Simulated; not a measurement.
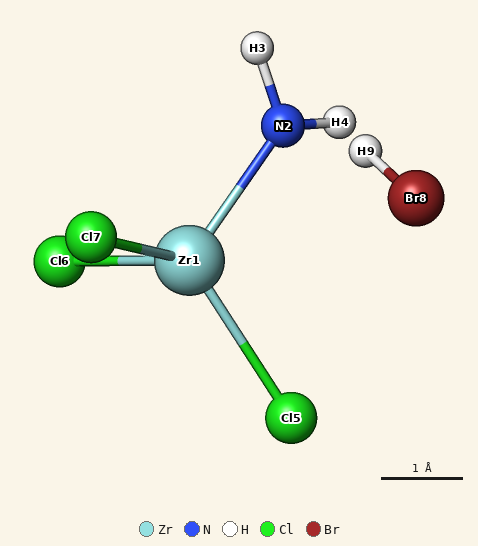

*The structure as given in the input (ball-and-stick view, seen at an oblique angle; atoms are numbered from 1 in the order of the input). Sticks mark near contacts.*

Bond lengths as drawn: Br–H 1.51 Å, Cl–Zr 2.35 Å, H–N 1.03 Å and N–Zr 2.06 Å.

**Molecular dynamics of ZrNH$_{3}$BrCl$_{3}$ (part 1 of 3)**

- system: ZrNH$_{3}$BrCl$_{3}$
- method: RKS PBE/def2-SVP

It belongs to a series of runs on one base structure; here: dynamics from the highest image of the converged band. Figures and captions count atoms from 1; the log counts them from 0 in places.

### Input file
```yaml
crystal:
  periodic: [false, false, false]
  atoms:
    - { symbol: Zr, position_ang: [0.004488, 0.027493, 0.073386] }
    - { symbol: "N", position_ang: [0.06368, -0.06233, 2.134258] }
    - { symbol: H, position_ang: [-0.750865, -0.321239, 2.709418] }
    - { symbol: H, position_ang: [0.678117, 0.535237, 2.705835] }
    - { symbol: Cl, position_ang: [2.159754, 0.378852, -0.782939] }
    - { symbol: Cl, position_ang: [-1.176757, 1.994515, -0.413642] }
    - { symbol: Cl, position_ang: [-1.323428, -1.71045, -0.774043] }
    - { symbol: Br, position_ang: [1.7105, -2.810741, 1.693271] }
    - { symbol: H, position_ang: [0.967313, -1.569739, 2.112055] }
basis:
  gaussian: { orbitals: def2-SVP }
hamiltonian:
  xc: pbe
md:
  timestep: 0.5
  n_steps: 200
  ensemble: nve
  temperature: 300.0
  initial_velocities: maxwell_boltzmann
  seed: 4956
```

Launch command:
```bash
dft run input.yaml --threads 4 --pin off --max-ram 5120MiB --backend cpu --events-out ev --progress --plain --runs-dir out
```

### Output
```
Engine: dft, x86_64-unknown-linux-gnu
Functional definition: PBE
  parameter kappa = 0.804
  parameter beta = 0.06672455060314922
  exchange = pbe_x(kappa = kappa, mu = beta*pi^2/3)
  correlation = pbe_c(beta = beta)
1554 factors; their error is unknown
mean field evaluation 1: about -110384.5062 eV, gradient 6.4e1 eV
mean field evaluation 2: about -110315.9395 eV, gradient 1.6e2 eV
mean field evaluation 4: about -110390.7854 eV, gradient 2.9e1 eV
mean field evaluation 8: about -110393.0060 eV, gradient 1.4e-1 eV
mean field evaluation 16: about -110392.9017 eV, gradient 2.3e-3 eV
mean field -110392.90173848 eV, -4056.8643118927 hartree, gradient 2.0e-5 eV, S^2 0.000000; 0 other end points of the search recorded, 0 dependent functions left out
the calculation of the forces begins
reference -110392.90182520 eV, -4056.8643150795 hartree; 54, 54 occupied and 92, 92 virtual orbitals, 1554 factors
md step     0: t =     0.00 fs  T =   300.0 K  F+E_penalty+E_count = -110392.90173848 eV  E_kin = 0.271446 eV  conserved = -110392.63029248 eV  (30 SCF iters)
these checks for a lower state are left out or cut short: starts, cluster_reference, orbital_swaps, neighbouring_geometries, increment
1554 factors; their error is unknown
mean field -110392.89716521 eV, -4056.8641438283 hartree, gradient 2.0e-5 eV, S^2 0.000000; 0 other end points of the search recorded, 0 dependent functions left out
the calculation of the forces begins
reference -110392.89725195 eV, -4056.8641470159 hartree; 54, 54 occupied and 92, 92 virtual orbitals, 1554 factors
md step     1: t =     0.50 fs  T =   295.1 K  F+E_penalty+E_count = -110392.89716521 eV  E_kin = 0.267010 eV  conserved = -110392.63015563 eV  (32 SCF iters)
[... from here on the SCF iterations and repeated set-up lines of each step are left out, up to the last step ...]
md step     2: t =     1.00 fs  T =   282.4 K  F+E_penalty+E_count = -110392.88533783 eV  E_kin = 0.255478 eV  conserved = -110392.62986032 eV  (32 SCF iters)
md step     3: t =     1.50 fs  T =   266.6 K  F+E_penalty+E_count = -110392.87075376 eV  E_kin = 0.241225 eV  conserved = -110392.62952849 eV  (32 SCF iters)
md step     4: t =     2.00 fs  T =   253.3 K  F+E_penalty+E_count = -110392.85850963 eV  E_kin = 0.229215 eV  conserved = -110392.62929471 eV  (32 SCF iters)
md step     5: t =     2.50 fs  T =   246.4 K  F+E_penalty+E_count = -110392.85221870 eV  E_kin = 0.222972 eV  conserved = -110392.62924666 eV  (32 SCF iters)
md step     6: t =     3.00 fs  T =   246.7 K  F+E_penalty+E_count = -110392.85265064 eV  E_kin = 0.223264 eV  conserved = -110392.62938698 eV  (32 SCF iters)
md step     7: t =     3.50 fs  T =   252.0 K  F+E_penalty+E_count = -110392.85766974 eV  E_kin = 0.228029 eV  conserved = -110392.62964052 eV  (32 SCF iters)
md step     8: t =     4.00 fs  T =   258.0 K  F+E_penalty+E_count = -110392.86336863 eV  E_kin = 0.233469 eV  conserved = -110392.62989949 eV  (32 SCF iters)
md step     9: t =     4.50 fs  T =   260.5 K  F+E_penalty+E_count = -110392.86574427 eV  E_kin = 0.235676 eV  conserved = -110392.63006806 eV  (32 SCF iters)
md step    10: t =     5.00 fs  T =   256.6 K  F+E_penalty+E_count = -110392.86221970 eV  E_kin = 0.232133 eV  conserved = -110392.63008698 eV  (32 SCF iters)
md step    11: t =     5.50 fs  T =   246.1 K  F+E_penalty+E_count = -110392.85259225 eV  E_kin = 0.222649 eV  conserved = -110392.62994374 eV  (33 SCF iters)
md step    12: t =     6.00 fs  T =   231.6 K  F+E_penalty+E_count = -110392.83920795 eV  E_kin = 0.209525 eV  conserved = -110392.62968262 eV  (32 SCF iters)
md step    13: t =     6.50 fs  T =   217.5 K  F+E_penalty+E_count = -110392.82621837 eV  E_kin = 0.196813 eV  conserved = -110392.62940584 eV  (32 SCF iters)
md step    14: t =     7.00 fs  T =   208.6 K  F+E_penalty+E_count = -110392.81795006 eV  E_kin = 0.188706 eV  conserved = -110392.62924393 eV  (32 SCF iters)
md step    15: t =     7.50 fs  T =   207.3 K  F+E_penalty+E_count = -110392.81689648 eV  E_kin = 0.187609 eV  conserved = -110392.62928765 eV  (32 SCF iters)
md step    16: t =     8.00 fs  T =   213.1 K  F+E_penalty+E_count = -110392.82234659 eV  E_kin = 0.192818 eV  conserved = -110392.62952865 eV  (32 SCF iters)
md step    17: t =     8.50 fs  T =   221.8 K  F+E_penalty+E_count = -110392.83053201 eV  E_kin = 0.200675 eV  conserved = -110392.62985725 eV  (32 SCF iters)
md step    18: t =     9.00 fs  T =   227.9 K  F+E_penalty+E_count = -110392.83630900 eV  E_kin = 0.206185 eV  conserved = -110392.63012425 eV  (31 SCF iters)
md step    19: t =     9.50 fs  T =   226.8 K  F+E_penalty+E_count = -110392.83546310 eV  E_kin = 0.205247 eV  conserved = -110392.63021569 eV  (32 SCF iters)
md step    20: t =    10.00 fs  T =   217.1 K  F+E_penalty+E_count = -110392.82649962 eV  E_kin = 0.196403 eV  conserved = -110392.63009626 eV  (32 SCF iters)
md step    21: t =    10.50 fs  T =   200.5 K  F+E_penalty+E_count = -110392.81121942 eV  E_kin = 0.181404 eV  conserved = -110392.62981512 eV  (32 SCF iters)
md step    22: t =    11.00 fs  T =   181.8 K  F+E_penalty+E_count = -110392.79396048 eV  E_kin = 0.164475 eV  conserved = -110392.62948559 eV  (32 SCF iters)
md step    23: t =    11.50 fs  T =   166.4 K  F+E_penalty+E_count = -110392.77983070 eV  E_kin = 0.150589 eV  conserved = -110392.62924150 eV  (32 SCF iters)
md step    24: t =    12.00 fs  T =   158.5 K  F+E_penalty+E_count = -110392.77262189 eV  E_kin = 0.143441 eV  conserved = -110392.62918054 eV  (32 SCF iters)
md step    25: t =    12.50 fs  T =   159.1 K  F+E_penalty+E_count = -110392.77329637 eV  E_kin = 0.143978 eV  conserved = -110392.62931787 eV  (32 SCF iters)
md step    26: t =    13.00 fs  T =   165.9 K  F+E_penalty+E_count = -110392.77973753 eV  E_kin = 0.150153 eV  conserved = -110392.62958407 eV  (32 SCF iters)
md step    27: t =    13.50 fs  T =   174.6 K  F+E_penalty+E_count = -110392.78780458 eV  E_kin = 0.157939 eV  conserved = -110392.62986563 eV  (32 SCF iters)
md step    28: t =    14.00 fs  T =   180.2 K  F+E_penalty+E_count = -110392.79309522 eV  E_kin = 0.163040 eV  conserved = -110392.63005530 eV  (32 SCF iters)
md step    29: t =    14.50 fs  T =   179.7 K  F+E_penalty+E_count = -110392.79264540 eV  E_kin = 0.162561 eV  conserved = -110392.63008436 eV  (32 SCF iters)
md step    30: t =    15.00 fs  T =   172.5 K  F+E_penalty+E_count = -110392.78603108 eV  E_kin = 0.156094 eV  conserved = -110392.62993719 eV  (32 SCF iters)
md step    31: t =    15.50 fs  T =   161.3 K  F+E_penalty+E_count = -110392.77560181 eV  E_kin = 0.145940 eV  conserved = -110392.62966151 eV  (32 SCF iters)
md step    32: t =    16.00 fs  T =   150.7 K  F+E_penalty+E_count = -110392.76569618 eV  E_kin = 0.136330 eV  conserved = -110392.62936627 eV  (32 SCF iters)
md step    33: t =    16.50 fs  T =   145.6 K  F+E_penalty+E_count = -110392.76090670 eV  E_kin = 0.131717 eV  conserved = -110392.62918984 eV  (33 SCF iters)
md step    34: t =    17.00 fs  T =   148.9 K  F+E_penalty+E_count = -110392.76394894 eV  E_kin = 0.134719 eV  conserved = -110392.62923011 eV  (32 SCF iters)
md step    35: t =    17.50 fs  T =   159.9 K  F+E_penalty+E_count = -110392.77419006 eV  E_kin = 0.144709 eV  conserved = -110392.62948067 eV  (32 SCF iters)
md step    36: t =    18.00 fs  T =   174.5 K  F+E_penalty+E_count = -110392.78775791 eV  E_kin = 0.157928 eV  conserved = -110392.62982997 eV  (32 SCF iters)
md step    37: t =    18.50 fs  T =   186.9 K  F+E_penalty+E_count = -110392.79924726 eV  E_kin = 0.169124 eV  conserved = -110392.63012372 eV  (32 SCF iters)
md step    38: t =    19.00 fs  T =   192.1 K  F+E_penalty+E_count = -110392.80409746 eV  E_kin = 0.173856 eV  conserved = -110392.63024161 eV  (31 SCF iters)
md step    39: t =    19.50 fs  T =   188.3 K  F+E_penalty+E_count = -110392.80047861 eV  E_kin = 0.170337 eV  conserved = -110392.63014163 eV  (32 SCF iters)
md step    40: t =    20.00 fs  T =   176.9 K  F+E_penalty+E_count = -110392.78996271 eV  E_kin = 0.160094 eV  conserved = -110392.62986835 eV  (32 SCF iters)
md step    41: t =    20.50 fs  T =   162.8 K  F+E_penalty+E_count = -110392.77682642 eV  E_kin = 0.147292 eV  conserved = -110392.62953483 eV  (32 SCF iters)
md step    42: t =    21.00 fs  T =   151.4 K  F+E_penalty+E_count = -110392.76627821 eV  E_kin = 0.136998 eV  conserved = -110392.62928053 eV  (32 SCF iters)
md step    43: t =    21.50 fs  T =   147.1 K  F+E_penalty+E_count = -110392.76228951 eV  E_kin = 0.133079 eV  conserved = -110392.62921026 eV  (32 SCF iters)
md step    44: t =    22.00 fs  T =   151.0 K  F+E_penalty+E_count = -110392.76597300 eV  E_kin = 0.136629 eV  conserved = -110392.62934374 eV  (33 SCF iters)
md step    45: t =    22.50 fs  T =   161.0 K  F+E_penalty+E_count = -110392.77526883 eV  E_kin = 0.145658 eV  conserved = -110392.62961062 eV  (33 SCF iters)
md step    46: t =    23.00 fs  T =   172.5 K  F+E_penalty+E_count = -110392.78601560 eV  E_kin = 0.156122 eV  conserved = -110392.62989361 eV  (33 SCF iters)
md step    47: t =    23.50 fs  T =   180.9 K  F+E_penalty+E_count = -110392.79377175 eV  E_kin = 0.163688 eV  conserved = -110392.63008332 eV  (31 SCF iters)
md step    48: t =    24.00 fs  T =   182.8 K  F+E_penalty+E_count = -110392.79554925 eV  E_kin = 0.165436 eV  conserved = -110392.63011305 eV  (32 SCF iters)
md step    49: t =    24.50 fs  T =   177.8 K  F+E_penalty+E_count = -110392.79088866 eV  E_kin = 0.160917 eV  conserved = -110392.62997164 eV  (33 SCF iters)
md step    50: t =    25.00 fs  T =   168.3 K  F+E_penalty+E_count = -110392.78202691 eV  E_kin = 0.152317 eV  conserved = -110392.62970972 eV  (33 SCF iters)
md step    51: t =    25.50 fs  T =   158.7 K  F+E_penalty+E_count = -110392.77307008 eV  E_kin = 0.143636 eV  conserved = -110392.62943424 eV  (32 SCF iters)
md step    52: t =    26.00 fs  T =   153.6 K  F+E_penalty+E_count = -110392.76829853 eV  E_kin = 0.139024 eV  conserved = -110392.62927409 eV  (33 SCF iters)
md step    53: t =    26.50 fs  T =   155.7 K  F+E_penalty+E_count = -110392.77017677 eV  E_kin = 0.140861 eV  conserved = -110392.62931551 eV  (33 SCF iters)
md step    54: t =    27.00 fs  T =   164.1 K  F+E_penalty+E_count = -110392.77804828 eV  E_kin = 0.148501 eV  conserved = -110392.62954719 eV  (33 SCF iters)
md step    55: t =    27.50 fs  T =   175.1 K  F+E_penalty+E_count = -110392.78831474 eV  E_kin = 0.158451 eV  conserved = -110392.62986329 eV  (31 SCF iters)
md step    56: t =    28.00 fs  T =   183.4 K  F+E_penalty+E_count = -110392.79605627 eV  E_kin = 0.165934 eV  conserved = -110392.63012181 eV  (31 SCF iters)
md step    57: t =    28.50 fs  T =   184.6 K  F+E_penalty+E_count = -110392.79722498 eV  E_kin = 0.167011 eV  conserved = -110392.63021380 eV  (31 SCF iters)
md step    58: t =    29.00 fs  T =   177.1 K  F+E_penalty+E_count = -110392.79036895 eV  E_kin = 0.160269 eV  conserved = -110392.63010014 eV  (31 SCF iters)
md step    59: t =    29.50 fs  T =   162.9 K  F+E_penalty+E_count = -110392.77725695 eV  E_kin = 0.147436 eV  conserved = -110392.62982109 eV  (31 SCF iters)
md step    60: t =    30.00 fs  T =   146.7 K  F+E_penalty+E_count = -110392.76224602 eV  E_kin = 0.132763 eV  conserved = -110392.62948276 eV  (33 SCF iters)
md step    61: t =    30.50 fs  T =   134.2 K  F+E_penalty+E_count = -110392.75060936 eV  E_kin = 0.121388 eV  conserved = -110392.62922171 eV  (32 SCF iters)
md step    62: t =    31.00 fs  T =   129.6 K  F+E_penalty+E_count = -110392.74640701 eV  E_kin = 0.117259 eV  conserved = -110392.62914755 eV  (33 SCF iters)
md step    63: t =    31.50 fs  T =   134.3 K  F+E_penalty+E_count = -110392.75079759 eV  E_kin = 0.121510 eV  conserved = -110392.62928748 eV  (33 SCF iters)
md step    64: t =    32.00 fs  T =   145.9 K  F+E_penalty+E_count = -110392.76161250 eV  E_kin = 0.132038 eV  conserved = -110392.62957496 eV  (33 SCF iters)
md step    65: t =    32.50 fs  T =   159.7 K  F+E_penalty+E_count = -110392.77436998 eV  E_kin = 0.144481 eV  conserved = -110392.62988912 eV  (33 SCF iters)
md step    66: t =    33.00 fs  T =   170.2 K  F+E_penalty+E_count = -110392.78414853 eV  E_kin = 0.154036 eV  conserved = -110392.63011240 eV  (33 SCF iters)
md step    67: t =    33.50 fs  T =   173.8 K  F+E_penalty+E_count = -110392.78744415 eV  E_kin = 0.157275 eV  conserved = -110392.63016960 eV  (33 SCF iters)
md step    68: t =    34.00 fs  T =   169.5 K  F+E_penalty+E_count = -110392.78337432 eV  E_kin = 0.153330 eV  conserved = -110392.63004466 eV  (33 SCF iters)
md step    69: t =    34.50 fs  T =   159.3 K  F+E_penalty+E_count = -110392.77393616 eV  E_kin = 0.144152 eV  conserved = -110392.62978438 eV  (33 SCF iters)
md step    70: t =    35.00 fs  T =   147.8 K  F+E_penalty+E_count = -110392.76323646 eV  E_kin = 0.133742 eV  conserved = -110392.62949464 eV  (33 SCF iters)
md step    71: t =    35.50 fs  T =   139.8 K  F+E_penalty+E_count = -110392.75580928 eV  E_kin = 0.126502 eV  conserved = -110392.62930754 eV  (33 SCF iters)
md step    72: t =    36.00 fs  T =   138.4 K  F+E_penalty+E_count = -110392.75457025 eV  E_kin = 0.125253 eV  conserved = -110392.62931726 eV  (33 SCF iters)
md step    73: t =    36.50 fs  T =   143.5 K  F+E_penalty+E_count = -110392.75938443 eV  E_kin = 0.129862 eV  conserved = -110392.62952213 eV  (33 SCF iters)
md step    74: t =    37.00 fs  T =   151.7 K  F+E_penalty+E_count = -110392.76710082 eV  E_kin = 0.137280 eV  conserved = -110392.62982132 eV  (33 SCF iters)
md step    75: t =    37.50 fs  T =   158.1 K  F+E_penalty+E_count = -110392.77309689 eV  E_kin = 0.143026 eV  conserved = -110392.63007105 eV  (32 SCF iters)
md step    76: t =    38.00 fs  T =   158.4 K  F+E_penalty+E_count = -110392.77349925 eV  E_kin = 0.143343 eV  conserved = -110392.63015607 eV  (31 SCF iters)
md step    77: t =    38.50 fs  T =   151.4 K  F+E_penalty+E_count = -110392.76699104 eV  E_kin = 0.136957 eV  conserved = -110392.63003443 eV  (31 SCF iters)
md step    78: t =    39.00 fs  T =   138.9 K  F+E_penalty+E_count = -110392.75547509 eV  E_kin = 0.125724 eV  conserved = -110392.62975130 eV  (31 SCF iters)
md step    79: t =    39.50 fs  T =   125.9 K  F+E_penalty+E_count = -110392.74336488 eV  E_kin = 0.113940 eV  conserved = -110392.62942459 eV  (31 SCF iters)
md step    80: t =    40.00 fs  T =   117.7 K  F+E_penalty+E_count = -110392.73573558 eV  E_kin = 0.106534 eV  conserved = -110392.62920135 eV  (33 SCF iters)
md step    81: t =    40.50 fs  T =   118.1 K  F+E_penalty+E_count = -110392.73604332 eV  E_kin = 0.106854 eV  conserved = -110392.62918889 eV  (32 SCF iters)
md step    82: t =    41.00 fs  T =   127.2 K  F+E_penalty+E_count = -110392.74447913 eV  E_kin = 0.115084 eV  conserved = -110392.62939505 eV  (33 SCF iters)
md step    83: t =    41.50 fs  T =   141.6 K  F+E_penalty+E_count = -110392.75783743 eV  E_kin = 0.128111 eV  conserved = -110392.62972636 eV  (32 SCF iters)
md step    84: t =    42.00 fs  T =   155.7 K  F+E_penalty+E_count = -110392.77093763 eV  E_kin = 0.140894 eV  conserved = -110392.63004317 eV  (31 SCF iters)
md step    85: t =    42.50 fs  T =   164.2 K  F+E_penalty+E_count = -110392.77878676 eV  E_kin = 0.148560 eV  conserved = -110392.63022655 eV  (31 SCF iters)
md step    86: t =    43.00 fs  T =   163.8 K  F+E_penalty+E_count = -110392.77846663 eV  E_kin = 0.148251 eV  conserved = -110392.63021551 eV  (31 SCF iters)
md step    87: t =    43.50 fs  T =   154.8 K  F+E_penalty+E_count = -110392.77012632 eV  E_kin = 0.140111 eV  conserved = -110392.63001547 eV  (31 SCF iters)
md step    88: t =    44.00 fs  T =   140.6 K  F+E_penalty+E_count = -110392.75690149 eV  E_kin = 0.127206 eV  conserved = -110392.62969564 eV  (31 SCF iters)
md step    89: t =    44.50 fs  T =   126.5 K  F+E_penalty+E_count = -110392.74379794 eV  E_kin = 0.114421 eV  conserved = -110392.62937718 eV  (33 SCF iters)
```

Timing: the PBE/def2-SVP dynamics run behind this (9 atoms in its input) took 4 min of wall time on 4 threads of Intel Xeon 6975P-C (Granite Rapids), with a peak memory of 0.27 GiB. The host was shared, and the program was a development build.
